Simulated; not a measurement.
AlH₃: geometry relaxation

AlH₃, computed with B3LYP/def2-SVP, RKS.

Figures and captions count atoms from 1; the log counts them from 0 in places.

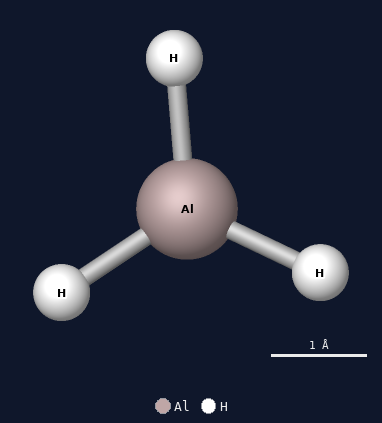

Figure 1. The structure as given in the input (ball-and-stick view, seen on its broad side). Sticks mark near contacts. Bond lengths as drawn: Al–H 1.60 Å.

Summary:

- outcome: converged
- total energy: −244.143266 hartree
- basis functions: 33
- largest force: 0.003 eV/Å
- SCF solution under orbital rotations: stable
- dipole moment: 0.00 D
- hardware: 1 thread of Arm Neoverse V1, 24 GiB of memory available, shared host
- wall time: 2.1 s
- peak memory: 0.082 GiB

Input:
```yaml
crystal:
  periodic: [false, false, false]
  atoms:
    - symbol: Al
      position_ang: [1.099600, -1.682300, 1.317900]
    - symbol: H
      position_ang: [0.538100, -2.991100, 0.588600]
    - symbol: H
      position_ang: [0.491000, -1.317100, 2.752000]
    - symbol: H
      position_ang: [2.621300, -1.275300, 1.036200]
basis:
  gaussian: {orbitals: def2-SVP}
hamiltonian: {xc: {name: B3LYP}}
relax: {}
```

Run as:
```bash
dft run in.yaml --threads 1 --pin off --max-ram 3480MiB --events-out events.jsonl --progress --plain --runs-dir runs
```

The program's output:
```
The last accepted step is kept in runs//last_step.txt (removed where the run ends without a failure and the disk answers)
Functional definition: B3LYP
  name "B3LYP"
  parameter a0 = 0.2
  parameter ax = 0.72
  parameter ac = 0.81
  exchange = (1 - a0 - ax)*slater_x + ax*b88_x + a0*exact_x
  correlation = (1 - ac)*vwn_rpa_c + ac*lyp_c
337 factors; integrals over basis functions are off by at most 1.7e-4 eV
mean field evaluation 1: about -6642.7161 eV, gradient 1.2e1 eV
mean field evaluation 2: about -6643.2189 eV, gradient 4.4e0 eV
mean field evaluation 4: about -6643.3086 eV, gradient 2.7e-2 eV
mean field evaluation 8: about -6643.3081 eV, gradient 3.6e-5 eV
mean field -6643.30810390 eV, -244.1370698222 hartree, gradient 3.7e-5 eV, S^2 0.000000; 0 other end points of the search recorded, 0 dependent functions left out
the calculation of the forces begins
reference -6643.30831382 eV, -244.1370775367 hartree; 8, 8 occupied and 25, 25 virtual orbitals, 337 factors
relax step   1: F+E_penalty+E_count = -6643.30810390 eV  Δ(F+E_penalty+E_count) = +0.000e0 eV  max|allowed force component| = 9.361e-1 eV/Å  Δτ_max = 0.0000 Å  (17 SCF iters, accepted)
these checks for a lower state are left out or cut short: starts, cluster_reference, orbital_swaps, neighbouring_geometries, increment
337 factors; integrals over basis functions are off by at most 1.5e-4 eV
mean field -6643.46659486 eV, -244.1428942577 hartree, gradient 1.4e-5 eV, S^2 0.000000; 0 other end points of the search recorded, 0 dependent functions left out
the calculation of the forces begins
reference -6643.46680302 eV, -244.1429019075 hartree; 8, 8 occupied and 25, 25 virtual orbitals, 337 factors
relax step   2: F+E_penalty+E_count = -6643.46659486 eV  Δ(F+E_penalty+E_count) = -1.585e-1 eV  max|allowed force component| = 2.562e-1 eV/Å  Δτ_max = 0.1957 Å  (18 SCF iters, accepted)
these checks for a lower state are left out or cut short: starts, cluster_reference, orbital_swaps, neighbouring_geometries, increment
337 factors; integrals over basis functions are off by at most 1.4e-4 eV
mean field evaluation 16: about -6643.4758 eV, gradient 8.0e-4 eV
mean field -6643.47602056 eV, -244.1432406458 hartree, gradient 1.4e-5 eV, S^2 0.000000; 0 other end points of the search recorded, 0 dependent functions left out
the calculation of the forces begins
reference -6643.47622813 eV, -244.1432482737 hartree; 8, 8 occupied and 25, 25 virtual orbitals, 337 factors
relax step   3: F+E_penalty+E_count = -6643.47602056 eV  Δ(F+E_penalty+E_count) = -9.426e-3 eV  max|allowed force component| = 5.780e-2 eV/Å  Δτ_max = 0.0173 Å  (18 SCF iters, accepted)
these checks for a lower state are left out or cut short: starts, cluster_reference, orbital_swaps, neighbouring_geometries, increment
337 factors; integrals over basis functions are off by at most 1.4e-4 eV
mean field -6643.47649550 eV, -244.1432580996 hartree, gradient 6.6e-5 eV, S^2 0.000000; 0 other end points of the search recorded, 0 dependent functions left out
the calculation of the forces begins
reference -6643.47670292 eV, -244.1432657219 hartree; 8, 8 occupied and 25, 25 virtual orbitals, 337 factors
relax step   4: F+E_penalty+E_count = -6643.47649550 eV  Δ(F+E_penalty+E_count) = -4.749e-4 eV  max|allowed force component| = 2.863e-3 eV/Å  Δτ_max = 0.0046 Å  (14 SCF iters, accepted)
337 factors; integrals over basis functions are off by at most 1.4e-4 eV
mean field evaluation 32: about -6643.4765 eV, gradient 3.0e-4 eV
```

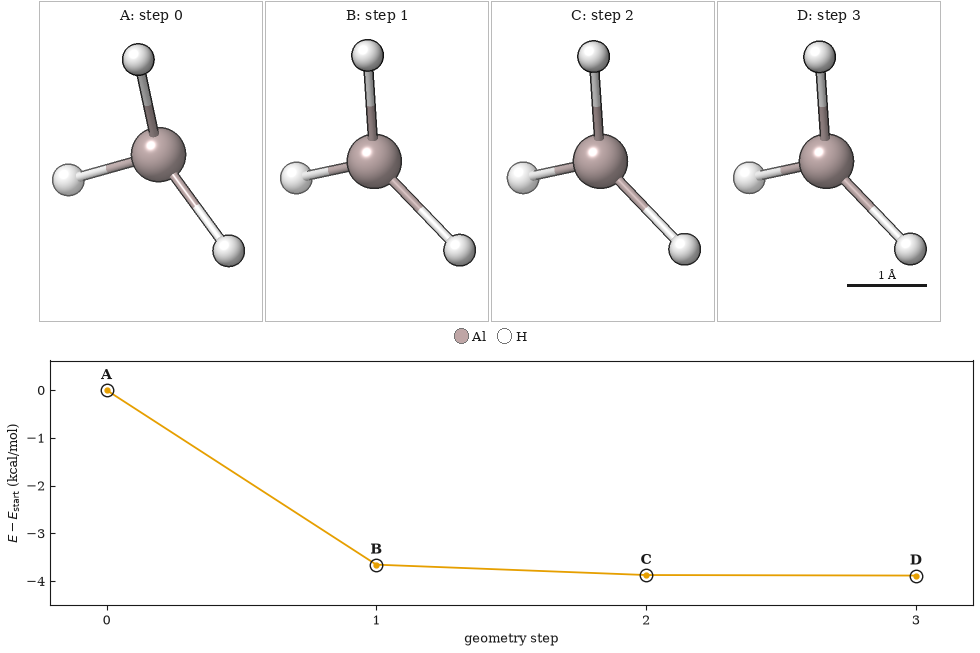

Figure 2. Frames of the relaxation (ball-and-stick view, seen at a tilt) above the curves, on which the letters mark them (the first geometry is step 0 here and step 1 in the log).

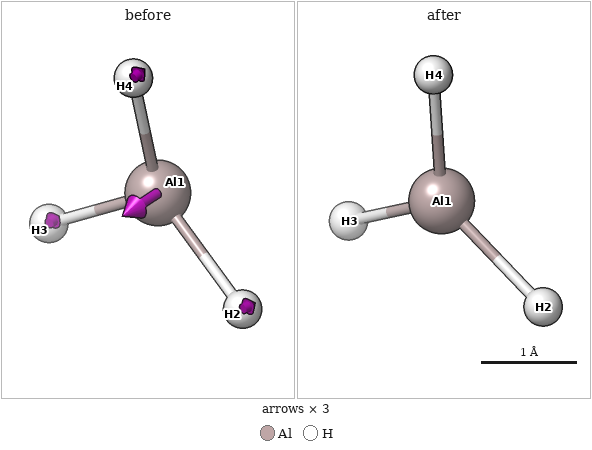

Figure 3. Before (left) and after (right) the relaxation, at one scale (ball-and-stick view, seen at a tilt). The pink arrows give the displacements, magnified 3 times. Over 3 geometry steps the energy falls by 3.88 kcal/mol. The largest force component goes from 0.94 to 0.0029 eV/Å. Al1 moves most after the best rigid fit: 0.19 Å. By element the largest moves are Al 0.19 Å, H 0.06 Å. Distances before and after: Al1–H2 1.600 → 1.586 Å. Among the angles that change: H2–Al1–H3 117.5° → 120.0°. (Atoms are counted from 1 in the order of the input.)

```
mean field -6643.47649550 eV, -244.1432580996 hartree, gradient 6.6e-5 eV, S^2 0.000000; 1 other end points of the search recorded, 0 dependent functions left out
the calculation of the forces begins
reference -6643.47670292 eV, -244.1432657219 hartree; 8, 8 occupied and 25, 25 virtual orbitals, 337 factors
Total energy: -6643.47670292 eV, -244.1432657219 hartree
Atom 0 at     1.187502    -1.816457     1.423677 Å, force    -0.000015     0.000039    -0.000024 eV/Å
Atom 1 at     0.505775    -2.951355     0.549538 Å, force     0.001390     0.002291     0.001782 eV/Å
Atom 2 at     0.458462    -1.270015     2.722431 Å, force     0.001488    -0.001121    -0.002630 eV/Å
Atom 3 at     2.598261    -1.227973     0.999054 Å, force    -0.002863    -0.001208     0.000873 eV/Å
Dipole moment:     0.000002    -0.000011     0.000002 e Å
```

Trajectory as extended XYZ (Å, eV, eV/Å), 4 frames, from step=1 to step=4:
```
4
Properties=species:S:1:pos:R:3:forces:R:3 step=1 energy=-6643.30810
Al    1.0996   -1.6823    1.3179    0.6149  -0.9361   0.7392
H     0.5381   -2.9911    0.5886   -0.1686   0.3724  -0.1998
H     0.4910   -1.3171    2.7520   -0.1657   0.2830  -0.3159
H     2.6213   -1.2753    1.0362   -0.2806   0.2808  -0.2235
4
Properties=species:S:1:pos:R:3:forces:R:3 step=2 energy=-6643.46659
Al    1.1891   -1.8190    1.4256   -0.0116   0.0182  -0.0142
H     0.4958   -2.9662    0.5368    0.1295   0.2031   0.1659
H     0.4479   -1.2616    2.7397    0.1383  -0.1068  -0.2347
H     2.6172   -1.2190    0.9925   -0.2562  -0.1145   0.0830
4
Properties=species:S:1:pos:R:3:forces:R:3 step=3 energy=-6643.47602
Al    1.1878   -1.8169    1.4240   -0.0019   0.0030  -0.0023
H     0.5037   -2.9545    0.5469    0.0288   0.0460   0.0369
H     0.4563   -1.2683    2.7261    0.0308  -0.0236  -0.0530
H     2.6022   -1.2261    0.9977   -0.0578  -0.0254   0.0184
4
Properties=species:S:1:pos:R:3:forces:R:3 step=4 energy=-6643.47650
Al    1.1875   -1.8165    1.4237    0.0000   0.0000   0.0000
H     0.5058   -2.9514    0.5495    0.0014   0.0023   0.0018
H     0.4585   -1.2700    2.7224    0.0015  -0.0011  -0.0026
H     2.5983   -1.2280    0.9991   -0.0029  -0.0012   0.0009
```

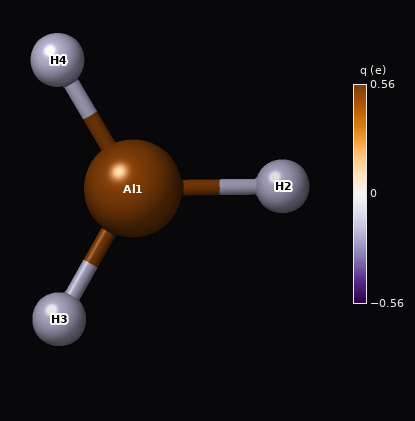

Figure 4. Mulliken charges, as the colour of each atom (ball-and-stick view, seen on its broad side; atoms are numbered from 1 in the order of the input). By element: Al +0.53 and H −0.18 e.
